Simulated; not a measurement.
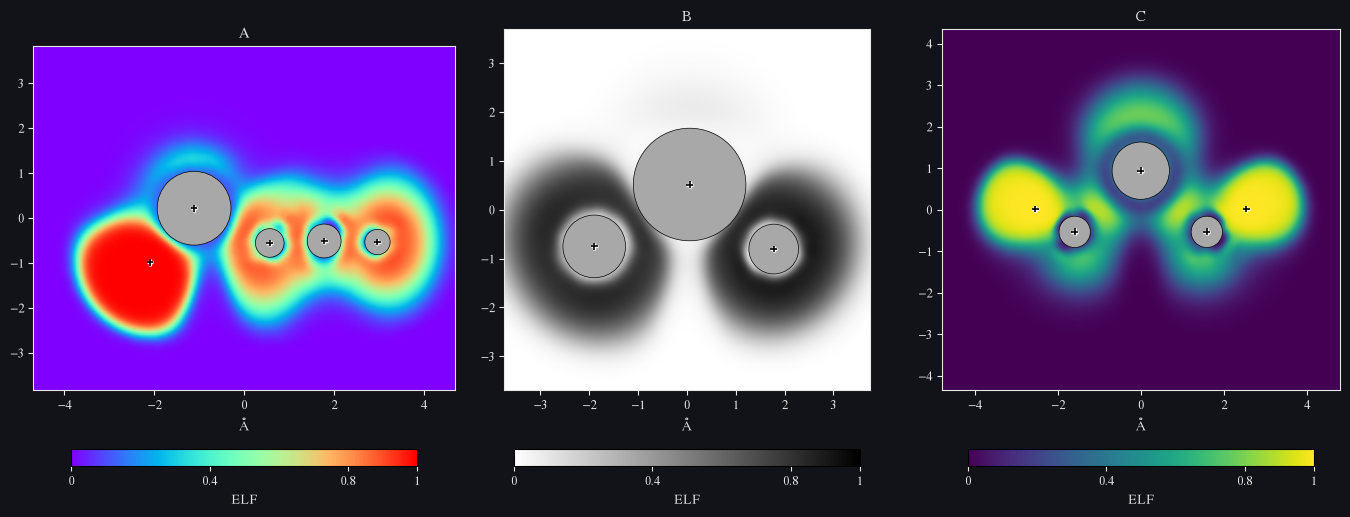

The ELF of 3 systems, each on a plane through atoms (crosses mark nuclei in the plane; grey discs cover the cores).

The calculation used RKS PBE0-D4/def2-TZVP.

System 1: Br2Cl2Ti, the plane of atoms Br3, Ti1 and Cl4. Geometry: PBE-D4/def2-SVP.

```xyz
5

Ti   -0.0329    0.0001   -0.0230
Br   -0.0159   -0.0153    2.3044
Br    2.1610    0.0086   -0.8004
Cl   -1.0588    1.7785   -0.7286
Cl   -1.0533   -1.7719   -0.7522
```

System 2: C2H9GaTe, the plane of atoms C3, Te2 and C4. Geometry: PBE-D4/def2-SVP; core potentials replace the inner electrons of Te.

```xyz
13

Ga    0.5816    0.8513   -1.9776
Te    0.5671    0.8227    0.8145
C     1.0493   -1.2859    0.9670
C    -1.5749    0.5137    0.9467
H     0.5008   -1.8163    0.1669
H     0.7756   -1.6590    1.9704
H     2.1390   -1.3816    0.8050
H    -1.8636   -0.2022    0.1552
H    -1.8364    0.1402    1.9533
H    -2.0539    1.4931    0.7624
H     2.1478    0.7826   -2.2308
H    -0.1672    2.2340   -2.2053
H    -0.2653   -0.4926   -2.1278
```

System 3: C3H7GeNO (GeHMe2(NCO)), the plane of atoms H2, Ge1 and N11. Geometry: PBE-D4/def2-SVP; not at a stationary point (largest force 1.7 eV/Å).

```xyz
13

Ge    0.0410    0.0589    0.6837
H     0.0619    0.0696    2.2342
C     1.8429   -0.0861   -0.0711
H     2.4497    0.7953    0.2174
H     1.7893   -0.1354   -1.1762
H     2.3427   -1.0001    0.3032
C    -0.9734    1.5682   -0.0448
H    -2.0094    1.5571    0.3448
H    -1.0067    1.5057   -1.1500
H    -0.4944    2.5250    0.2439
N    -0.8730   -1.4901    0.2386
C    -1.3441   -2.2793   -0.5512
O    -1.8265   -3.0888   -1.2723
```

Q: Which map belongs to which system?

A: Panel A is system 3, C3H7GeNO: the plane holds Ge, H, N, C and O. C–O (1.19 Å): the ELF peaks at about 0.85 between the atoms (a multiple bond). Panel B is system 1, Br2Cl2Ti: the plane holds Ti, Br and Cl. Ti–Cl (2.17 Å): the ELF peaks at about 0.85 in the valence shell of Cl, 0.8 Å from its nucleus, and is about 0.50 at the midpoint. Panel C is system 2, C2H9GaTe: the plane holds Te, C and H. C–Te (2.17 Å): the ELF peaks at about 0.90 between the atoms: localised, covalent bonding.

Run times: 3 timed runs behind this (PBE0-D4/def2-TZVP single point; inputs of 5 to 13 atoms) needed 6 to 10 s of wall time each, on 2 threads of AMD EPYC 7R13. Launch command: `dft run in.yaml --threads 2 --pin off --events-out ev --progress --plain --max-ram 32768MiB --backend cpu`. The hosts were shared, and the program was a development build.
